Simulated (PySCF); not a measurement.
C3H8NSi (SMILES [SiH3]C[C@H]1[CH]N1) (doublet)

```yaml
atoms:
  - { symbol: Si, position_ang: [1.5558, -1.1181, 0.4295] }
  - { symbol: C, position_ang: [0.5763, 0.1935, -0.5441] }
  - { symbol: C, position_ang: [-0.9069, 0.0832, -0.2958] }
  - { symbol: C, position_ang: [-1.5207, 0.8418, 0.7895] }
  - { symbol: N, position_ang: [-1.7920, 1.2318, -0.5188] }
  - { symbol: H, position_ang: [1.0846, -2.4523, 0.0528] }
  - { symbol: H, position_ang: [1.3609, -0.9035, 1.8627] }
  - { symbol: H, position_ang: [2.9717, -0.9821, 0.0812] }
  - { symbol: H, position_ang: [0.9143, 1.1916, -0.2550] }
  - { symbol: H, position_ang: [0.7725, 0.0883, -1.6146] }
  - { symbol: H, position_ang: [-1.3452, -0.8555, -0.6345] }
  - { symbol: H, position_ang: [-2.2727, 0.5862, 1.5075] }
  - { symbol: H, position_ang: [-1.4030, 2.0956, -0.8781] }
```

Geometry: GFN2-xTB.

Level of theory: UKS B3LYP, pcH-1 on C H N Si, non-relativistic, mean-field spin-orbit, GIAO (PySCF 2.14.0, density-fitted response routines).

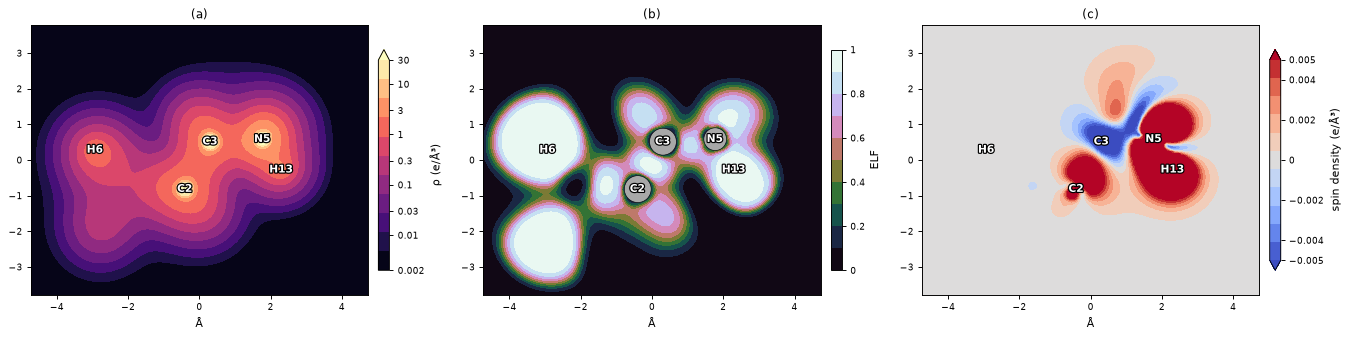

Figure 1. (a) total electron density; (b) ELF; (c) spin density on the plane of atoms C3, N5 and H13. Grey discs cover the atomic cores in the ELF map.

Question: Read the bonding off the picture.

Answer: The plane passes through C, N and H nuclei. N–H (1.01 Å): ρ is about 2.8 e/Å³ halfway; the ELF climbs to about 1 towards the hydrogen, as it does in any bond to H: an ordinary covalent bond to hydrogen. C–N (1.47 Å): ρ is about 1.8 e/Å³ halfway; the ELF peaks at about 0.85 between the atoms: a shared electron pair. C–C (1.51 Å): ρ is about 1.7 e/Å³ halfway; the ELF peaks at about 0.95 between the atoms: localised, covalent bonding. The ELF also peaks beside N5, away from the bonds: non-bonding electrons, paired or unpaired. The unpaired spin (1 electron) lies mostly on C4 (about 0.7) and N5 (about 0.2), in electrons by Hirshfeld's partition.

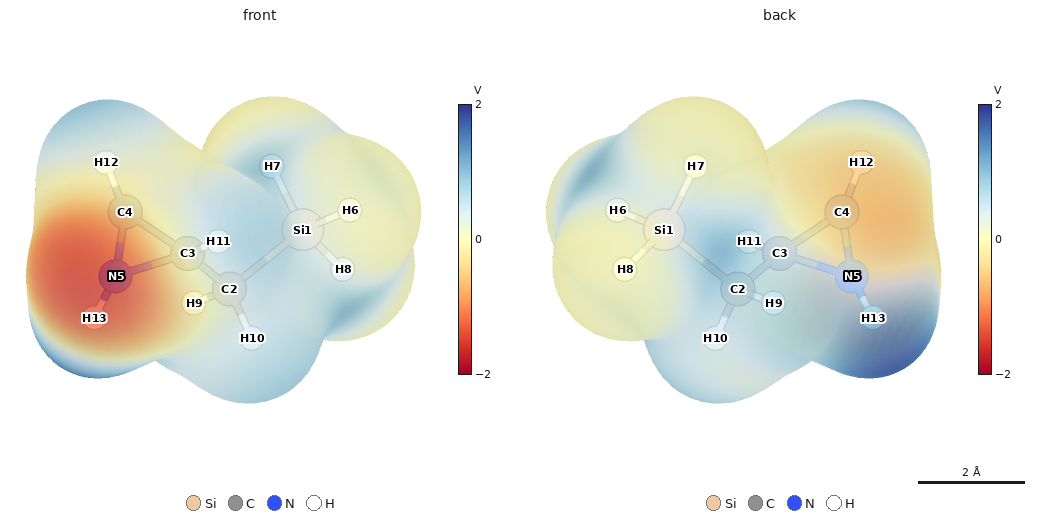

Figure 2. The molecular electrostatic potential painted on the density surface at 0.002 e/bohr³, seen from the front and from behind; the colour scale runs from red (negative) to blue (positive).

Question: Describe the electrostatic potential map.

Answer: The most negative region (about −1.5 V) lies over N5, the most positive (about +1.7 V) over H13. N5 is a likely acceptor of a hydrogen bond.

The PySCF run behind this (13 atoms in its input) took 35 s of wall time on one thread of Arm Neoverse V1, with a peak memory of 0.83 GiB. The host was shared, so the time is rough.
